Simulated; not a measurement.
# Molecular dynamics of BH3ClF (part 1 of 3)

System: BH3ClF.
Method: RHF/def2-SVP.

It belongs to a series of runs on one base structure; here: dynamics from the highest image of the converged band.

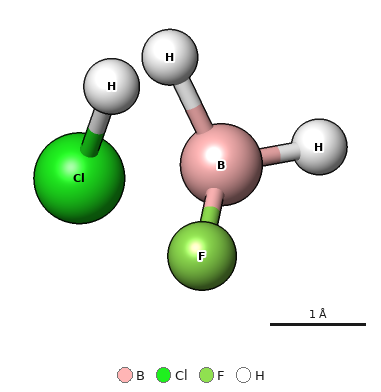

*The starting structure (ball-and-stick view, seen at a tilt).*

### Key numbers

| quantity | value |
| --- | --- |
| outcome | finished |
| mean temperature over the second half | 2793 K |
| trajectory | 200 steps, 100 fs |
| ensemble | nve |
| temperature in the input | 100.0 K |
| time step | 0.5 fs |
| potential energy (last step) | −15922.9898 eV |
| mean-field energy (last step) | −15922.9898 eV |
| largest force (length of the vector) (last step) | 1.695 eV/Å |
| hardware | 1 thread of Arm Neoverse V1, 24 GiB of memory available, shared host |
| wall time | 1.8 min |
| peak memory | 0.094 GiB |

### Remarks

So short a trajectory is not equilibrated.

### Input file
```yaml
crystal:
  periodic: [false, false, false]
  atoms:
    - { symbol: B, position_ang: [0.018176, 0.261543, 0.02832] }
    - { symbol: Cl, position_ang: [-0.005522, -0.051077, 2.155099] }
    - { symbol: F, position_ang: [1.16868, -0.163744, -0.447491] }
    - { symbol: H, position_ang: [-1.039739, -0.095265, -0.370232] }
    - { symbol: H, position_ang: [0.035317, 1.558564, 0.239355] }
    - { symbol: H, position_ang: [0.061987, 1.160177, 1.18625] }
basis:
  gaussian: { orbitals: def2-SVP }
hamiltonian:
  xc: hf
md:
  timestep: 0.5
  n_steps: 200
  ensemble: nve
  temperature: 100.0
  initial_velocities: maxwell_boltzmann
  seed: 7658
```

Launch command:
```bash
dft run input.yaml --threads 1 --pin off --max-ram 2048MiB --backend cpu --events-out ev --progress --plain --runs-dir out
```

### Output
```
Engine: dft, aarch64-unknown-linux-gnu
Functional definition: HF
  exchange = exact_x
  correlation = 0
642 factors; integrals over basis functions are off by at most 4.3e-4 eV
mean field evaluation 1: about -15920.0295 eV, gradient 2.5e1 eV
mean field evaluation 2: about -15920.1217 eV, gradient 2.5e1 eV
mean field evaluation 4: about -15921.5937 eV, gradient 2.2e0 eV
mean field evaluation 8: about -15921.6151 eV, gradient 1.3e-4 eV
mean field -15921.61505489 eV, -585.1085612089 hartree, gradient 2.8e-5 eV, S^2 0.000000; 0 other end points of the search recorded, 0 dependent functions left out
the calculation of the forces begins
reference -15921.61505489 eV, -585.1085612089 hartree; 17, 17 occupied and 44, 44 virtual orbitals, 642 factors
md step     0: t =     0.00 fs  T =   100.0 K  F+E_penalty+E_count = -15921.61505489 eV  E_kin = 0.051704 eV  conserved = -15921.56335089 eV  (34 SCF iters)
these checks for a lower state are left out or cut short: starts, cluster_reference, orbital_swaps, neighbouring_geometries, increment
642 factors; integrals over basis functions are off by at most 4.2e-4 eV
mean field evaluation 16: about -15921.6139 eV, gradient 7.8e-3 eV
mean field -15921.61387976 eV, -585.1085180236 hartree, gradient 8.2e-5 eV, S^2 0.000000; 0 other end points of the search recorded, 0 dependent functions left out
the calculation of the forces begins
reference -15921.61387976 eV, -585.1085180236 hartree; 17, 17 occupied and 44, 44 virtual orbitals, 642 factors
md step     1: t =     0.50 fs  T =    97.7 K  F+E_penalty+E_count = -15921.61387976 eV  E_kin = 0.050534 eV  conserved = -15921.56334568 eV  (34 SCF iters)
[... from here on the SCF iterations and repeated set-up lines of each step are left out, up to the last step ...]
md step     2: t =     1.00 fs  T =    91.2 K  F+E_penalty+E_count = -15921.61047069 eV  E_kin = 0.047149 eV  conserved = -15921.56332190 eV  (35 SCF iters)
md step     3: t =     1.50 fs  T =    81.1 K  F+E_penalty+E_count = -15921.60521944 eV  E_kin = 0.041937 eV  conserved = -15921.56328245 eV  (34 SCF iters)
md step     4: t =     2.00 fs  T =    68.7 K  F+E_penalty+E_count = -15921.59876210 eV  E_kin = 0.035529 eV  conserved = -15921.56323289 eV  (34 SCF iters)
md step     5: t =     2.50 fs  T =    55.5 K  F+E_penalty+E_count = -15921.59189043 eV  E_kin = 0.028710 eV  conserved = -15921.56318057 eV  (34 SCF iters)
md step     6: t =     3.00 fs  T =    43.1 K  F+E_penalty+E_count = -15921.58543558 eV  E_kin = 0.022302 eV  conserved = -15921.56313333 eV  (34 SCF iters)
md step     7: t =     3.50 fs  T =    33.0 K  F+E_penalty+E_count = -15921.58014570 eV  E_kin = 0.017048 eV  conserved = -15921.56309777 eV  (34 SCF iters)
md step     8: t =     4.00 fs  T =    26.1 K  F+E_penalty+E_count = -15921.57658292 eV  E_kin = 0.013505 eV  conserved = -15921.56307784 eV  (35 SCF iters)
md step     9: t =     4.50 fs  T =    23.2 K  F+E_penalty+E_count = -15921.57506282 eV  E_kin = 0.011989 eV  conserved = -15921.56307384 eV  (35 SCF iters)
md step    10: t =     5.00 fs  T =    24.3 K  F+E_penalty+E_count = -15921.57565040 eV  E_kin = 0.012568 eV  conserved = -15921.56308245 eV  (34 SCF iters)
md step    11: t =     5.50 fs  T =    29.2 K  F+E_penalty+E_count = -15921.57821200 eV  E_kin = 0.015114 eV  conserved = -15921.56309782 eV  (34 SCF iters)
md step    12: t =     6.00 fs  T =    37.5 K  F+E_penalty+E_count = -15921.58250700 eV  E_kin = 0.019394 eV  conserved = -15921.56311323 eV  (34 SCF iters)
md step    13: t =     6.50 fs  T =    48.7 K  F+E_penalty+E_count = -15921.58829347 eV  E_kin = 0.025171 eV  conserved = -15921.56312289 eV  (33 SCF iters)
md step    14: t =     7.00 fs  T =    62.5 K  F+E_penalty+E_count = -15921.59541967 eV  E_kin = 0.032296 eV  conserved = -15921.56312331 eV  (33 SCF iters)
md step    15: t =     7.50 fs  T =    78.8 K  F+E_penalty+E_count = -15921.60388054 eV  E_kin = 0.040767 eV  conserved = -15921.56311396 eV  (33 SCF iters)
md step    16: t =     8.00 fs  T =    98.1 K  F+E_penalty+E_count = -15921.61383078 eV  E_kin = 0.050734 eV  conserved = -15921.56309640 eV  (33 SCF iters)
md step    17: t =     8.50 fs  T =   120.9 K  F+E_penalty+E_count = -15921.62556137 eV  E_kin = 0.062487 eV  conserved = -15921.56307393 eV  (33 SCF iters)
md step    18: t =     9.00 fs  T =   147.8 K  F+E_penalty+E_count = -15921.63945305 eV  E_kin = 0.076403 eV  conserved = -15921.56305043 eV  (33 SCF iters)
md step    19: t =     9.50 fs  T =   179.7 K  F+E_penalty+E_count = -15921.65592320 eV  E_kin = 0.092894 eV  conserved = -15921.56302937 eV  (33 SCF iters)
md step    20: t =    10.00 fs  T =   217.3 K  F+E_penalty+E_count = -15921.67537686 eV  E_kin = 0.112363 eV  conserved = -15921.56301427 eV  (53 SCF iters)
md step    21: t =    10.50 fs  T =   261.4 K  F+E_penalty+E_count = -15921.69815794 eV  E_kin = 0.135148 eV  conserved = -15921.56301025 eV  (33 SCF iters)
md step    22: t =    11.00 fs  T =   312.3 K  F+E_penalty+E_count = -15921.72448410 eV  E_kin = 0.161460 eV  conserved = -15921.56302442 eV  (33 SCF iters)
md step    23: t =    11.50 fs  T =   370.0 K  F+E_penalty+E_count = -15921.75434896 eV  E_kin = 0.191281 eV  conserved = -15921.56306749 eV  (31 SCF iters)
md step    24: t =    12.00 fs  T =   433.7 K  F+E_penalty+E_count = -15921.78738213 eV  E_kin = 0.224231 eV  conserved = -15921.56315093 eV  (31 SCF iters)
md step    25: t =    12.50 fs  T =   501.7 K  F+E_penalty+E_count = -15921.82270280 eV  E_kin = 0.259422 eV  conserved = -15921.56328056 eV  (32 SCF iters)
md step    26: t =    13.00 fs  T =   571.4 K  F+E_penalty+E_count = -15921.85886358 eV  E_kin = 0.295419 eV  conserved = -15921.56344478 eV  (32 SCF iters)
md step    27: t =    13.50 fs  T =   639.1 K  F+E_penalty+E_count = -15921.89404866 eV  E_kin = 0.330446 eV  conserved = -15921.56360225 eV  (31 SCF iters)
md step    28: t =    14.00 fs  T =   702.1 K  F+E_penalty+E_count = -15921.92668447 eV  E_kin = 0.363002 eV  conserved = -15921.56368248 eV  (31 SCF iters)
md step    29: t =    14.50 fs  T =   759.7 K  F+E_penalty+E_count = -15921.95643237 eV  E_kin = 0.392819 eV  conserved = -15921.56361367 eV  (32 SCF iters)
md step    30: t =    15.00 fs  T =   815.7 K  F+E_penalty+E_count = -15921.98513298 eV  E_kin = 0.421752 eV  conserved = -15921.56338054 eV  (31 SCF iters)
md step    31: t =    15.50 fs  T =   877.7 K  F+E_penalty+E_count = -15922.01688145 eV  E_kin = 0.453806 eV  conserved = -15921.56307594 eV  (32 SCF iters)
md step    32: t =    16.00 fs  T =   954.8 K  F+E_penalty+E_count = -15922.05657060 eV  E_kin = 0.493691 eV  conserved = -15921.56287958 eV  (32 SCF iters)
md step    33: t =    16.50 fs  T =  1052.8 K  F+E_penalty+E_count = -15922.10728123 eV  E_kin = 0.544337 eV  conserved = -15921.56294415 eV  (32 SCF iters)
md step    34: t =    17.00 fs  T =  1169.9 K  F+E_penalty+E_count = -15922.16814689 eV  E_kin = 0.604871 eV  conserved = -15921.56327611 eV  (32 SCF iters)
md step    35: t =    17.50 fs  T =  1297.0 K  F+E_penalty+E_count = -15922.23433810 eV  E_kin = 0.670609 eV  conserved = -15921.56372919 eV  (32 SCF iters)
md step    36: t =    18.00 fs  T =  1421.8 K  F+E_penalty+E_count = -15922.29922214 eV  E_kin = 0.735105 eV  conserved = -15921.56411758 eV  (32 SCF iters)
md step    37: t =    18.50 fs  T =  1533.3 K  F+E_penalty+E_count = -15922.35710864 eV  E_kin = 0.792778 eV  conserved = -15921.56433094 eV  (32 SCF iters)
md step    38: t =    19.00 fs  T =  1625.7 K  F+E_penalty+E_count = -15922.40493376 eV  E_kin = 0.840573 eV  conserved = -15921.56436088 eV  (32 SCF iters)
md step    39: t =    19.50 fs  T =  1698.5 K  F+E_penalty+E_count = -15922.44244765 eV  E_kin = 0.878191 eV  conserved = -15921.56425714 eV  (31 SCF iters)
md step    40: t =    20.00 fs  T =  1755.0 K  F+E_penalty+E_count = -15922.47149366 eV  E_kin = 0.907416 eV  conserved = -15921.56407806 eV  (32 SCF iters)
md step    41: t =    20.50 fs  T =  1801.1 K  F+E_penalty+E_count = -15922.49510168 eV  E_kin = 0.931232 eV  conserved = -15921.56386952 eV  (31 SCF iters)
md step    42: t =    21.00 fs  T =  1843.3 K  F+E_penalty+E_count = -15922.51673356 eV  E_kin = 0.953066 eV  conserved = -15921.56366781 eV  (32 SCF iters)
md step    43: t =    21.50 fs  T =  1888.0 K  F+E_penalty+E_count = -15922.53968018 eV  E_kin = 0.976176 eV  conserved = -15921.56350430 eV  (31 SCF iters)
md step    44: t =    22.00 fs  T =  1940.1 K  F+E_penalty+E_count = -15922.56653556 eV  E_kin = 1.003128 eV  conserved = -15921.56340745 eV  (32 SCF iters)
md step    45: t =    22.50 fs  T =  2002.4 K  F+E_penalty+E_count = -15922.59873142 eV  E_kin = 1.035333 eV  conserved = -15921.56339805 eV  (32 SCF iters)
md step    46: t =    23.00 fs  T =  2074.7 K  F+E_penalty+E_count = -15922.63620280 eV  E_kin = 1.072721 eV  conserved = -15921.56348186 eV  (31 SCF iters)
md step    47: t =    23.50 fs  T =  2153.9 K  F+E_penalty+E_count = -15922.67729638 eV  E_kin = 1.113654 eV  conserved = -15921.56364244 eV  (31 SCF iters)
md step    48: t =    24.00 fs  T =  2234.3 K  F+E_penalty+E_count = -15922.71903550 eV  E_kin = 1.155200 eV  conserved = -15921.56383573 eV  (32 SCF iters)
md step    49: t =    24.50 fs  T =  2309.0 K  F+E_penalty+E_count = -15922.75781624 eV  E_kin = 1.193825 eV  conserved = -15921.56399147 eV  (32 SCF iters)
md step    50: t =    25.00 fs  T =  2372.1 K  F+E_penalty+E_count = -15922.79049386 eV  E_kin = 1.226462 eV  conserved = -15921.56403175 eV  (32 SCF iters)
md step    51: t =    25.50 fs  T =  2420.9 K  F+E_penalty+E_count = -15922.81558412 eV  E_kin = 1.251678 eV  conserved = -15921.56390658 eV  (32 SCF iters)
md step    52: t =    26.00 fs  T =  2457.0 K  F+E_penalty+E_count = -15922.83403287 eV  E_kin = 1.270393 eV  conserved = -15921.56363977 eV  (31 SCF iters)
md step    53: t =    26.50 fs  T =  2486.4 K  F+E_penalty+E_count = -15922.84890567 eV  E_kin = 1.285557 eV  conserved = -15921.56334834 eV  (31 SCF iters)
md step    54: t =    27.00 fs  T =  2515.4 K  F+E_penalty+E_count = -15922.86375982 eV  E_kin = 1.300565 eV  conserved = -15921.56319481 eV  (52 SCF iters)
md step    55: t =    27.50 fs  T =  2547.4 K  F+E_penalty+E_count = -15922.88039666 eV  E_kin = 1.317114 eV  conserved = -15921.56328286 eV  (33 SCF iters)
md step    56: t =    28.00 fs  T =  2579.8 K  F+E_penalty+E_count = -15922.89745502 eV  E_kin = 1.333880 eV  conserved = -15921.56357544 eV  (33 SCF iters)
md step    57: t =    28.50 fs  T =  2605.3 K  F+E_penalty+E_count = -15922.91097289 eV  E_kin = 1.347061 eV  conserved = -15921.56391151 eV  (33 SCF iters)
md step    58: t =    29.00 fs  T =  2615.9 K  F+E_penalty+E_count = -15922.91664671 eV  E_kin = 1.352532 eV  conserved = -15921.56411427 eV  (36 SCF iters)
md step    59: t =    29.50 fs  T =  2607.5 K  F+E_penalty+E_count = -15922.91228367 eV  E_kin = 1.348181 eV  conserved = -15921.56410273 eV  (37 SCF iters)
md step    60: t =    30.00 fs  T =  2582.1 K  F+E_penalty+E_count = -15922.89894633 eV  E_kin = 1.335040 eV  conserved = -15921.56390598 eV  (37 SCF iters)
md step    61: t =    30.50 fs  T =  2546.8 K  F+E_penalty+E_count = -15922.88043178 eV  E_kin = 1.316801 eV  conserved = -15921.56363096 eV  (36 SCF iters)
md step    62: t =    31.00 fs  T =  2511.0 K  F+E_penalty+E_count = -15922.86168030 eV  E_kin = 1.298299 eV  conserved = -15921.56338149 eV  (36 SCF iters)
md step    63: t =    31.50 fs  T =  2483.2 K  F+E_penalty+E_count = -15922.84715375 eV  E_kin = 1.283933 eV  conserved = -15921.56322028 eV  (37 SCF iters)
md step    64: t =    32.00 fs  T =  2469.2 K  F+E_penalty+E_count = -15922.83983319 eV  E_kin = 1.276674 eV  conserved = -15921.56315960 eV  (37 SCF iters)
md step    65: t =    32.50 fs  T =  2471.4 K  F+E_penalty+E_count = -15922.84097316 eV  E_kin = 1.277792 eV  conserved = -15921.56318164 eV  (36 SCF iters)
md step    66: t =    33.00 fs  T =  2489.3 K  F+E_penalty+E_count = -15922.85033170 eV  E_kin = 1.287067 eV  conserved = -15921.56326433 eV  (36 SCF iters)
md step    67: t =    33.50 fs  T =  2520.3 K  F+E_penalty+E_count = -15922.86650735 eV  E_kin = 1.303114 eV  conserved = -15921.56339329 eV  (36 SCF iters)
md step    68: t =    34.00 fs  T =  2560.0 K  F+E_penalty+E_count = -15922.88718176 eV  E_kin = 1.323621 eV  conserved = -15921.56356046 eV  (37 SCF iters)
md step    69: t =    34.50 fs  T =  2602.4 K  F+E_penalty+E_count = -15922.90929010 eV  E_kin = 1.345539 eV  conserved = -15921.56375150 eV  (36 SCF iters)
md step    70: t =    35.00 fs  T =  2640.7 K  F+E_penalty+E_count = -15922.92930073 eV  E_kin = 1.365371 eV  conserved = -15921.56392967 eV  (36 SCF iters)
md step    71: t =    35.50 fs  T =  2668.6 K  F+E_penalty+E_count = -15922.94381361 eV  E_kin = 1.379780 eV  conserved = -15921.56403374 eV  (38 SCF iters)
md step    72: t =    36.00 fs  T =  2681.7 K  F+E_penalty+E_count = -15922.95052931 eV  E_kin = 1.386539 eV  conserved = -15921.56399050 eV  (37 SCF iters)
md step    73: t =    36.50 fs  T =  2679.9 K  F+E_penalty+E_count = -15922.94936260 eV  E_kin = 1.385607 eV  conserved = -15921.56375556 eV  (36 SCF iters)
md step    74: t =    37.00 fs  T =  2668.5 K  F+E_penalty+E_count = -15922.94309912 eV  E_kin = 1.379734 eV  conserved = -15921.56336561 eV  (36 SCF iters)
md step    75: t =    37.50 fs  T =  2657.2 K  F+E_penalty+E_count = -15922.93684633 eV  E_kin = 1.373882 eV  conserved = -15921.56296451 eV  (36 SCF iters)
md step    76: t =    38.00 fs  T =  2655.9 K  F+E_penalty+E_count = -15922.93596230 eV  E_kin = 1.373211 eV  conserved = -15921.56275089 eV  (33 SCF iters)
md step    77: t =    38.50 fs  T =  2669.8 K  F+E_penalty+E_count = -15922.94323312 eV  E_kin = 1.380375 eV  conserved = -15921.56285859 eV  (32 SCF iters)
md step    78: t =    39.00 fs  T =  2695.6 K  F+E_penalty+E_count = -15922.95700067 eV  E_kin = 1.393745 eV  conserved = -15921.56325565 eV  (32 SCF iters)
md step    79: t =    39.50 fs  T =  2723.0 K  F+E_penalty+E_count = -15922.97164281 eV  E_kin = 1.407886 eV  conserved = -15921.56375668 eV  (32 SCF iters)
md step    80: t =    40.00 fs  T =  2738.8 K  F+E_penalty+E_count = -15922.98022779 eV  E_kin = 1.416088 eV  conserved = -15921.56413957 eV  (33 SCF iters)
md step    81: t =    40.50 fs  T =  2733.7 K  F+E_penalty+E_count = -15922.97771110 eV  E_kin = 1.413446 eV  conserved = -15921.56426466 eV  (33 SCF iters)
md step    82: t =    41.00 fs  T =  2705.5 K  F+E_penalty+E_count = -15922.96296405 eV  E_kin = 1.398845 eV  conserved = -15921.56411893 eV  (32 SCF iters)
md step    83: t =    41.50 fs  T =  2659.7 K  F+E_penalty+E_count = -15922.93895162 eV  E_kin = 1.375164 eV  conserved = -15921.56378778 eV  (32 SCF iters)
md step    84: t =    42.00 fs  T =  2607.2 K  F+E_penalty+E_count = -15922.91142602 eV  E_kin = 1.348027 eV  conserved = -15921.56339895 eV  (36 SCF iters)
md step    85: t =    42.50 fs  T =  2560.5 K  F+E_penalty+E_count = -15922.88695432 eV  E_kin = 1.323882 eV  conserved = -15921.56307185 eV  (32 SCF iters)
md step    86: t =    43.00 fs  T =  2530.1 K  F+E_penalty+E_count = -15922.87105195 eV  E_kin = 1.308167 eV  conserved = -15921.56288534 eV  (32 SCF iters)
md step    87: t =    43.50 fs  T =  2522.2 K  F+E_penalty+E_count = -15922.86692880 eV  E_kin = 1.304063 eV  conserved = -15921.56286605 eV  (32 SCF iters)
md step    88: t =    44.00 fs  T =  2537.6 K  F+E_penalty+E_count = -15922.87503497 eV  E_kin = 1.312038 eV  conserved = -15921.56299681 eV  (32 SCF iters)
md step    89: t =    44.50 fs  T =  2572.4 K  F+E_penalty+E_count = -15922.89329518 eV  E_kin = 1.330059 eV  conserved = -15921.56323571 eV  (32 SCF iters)
```
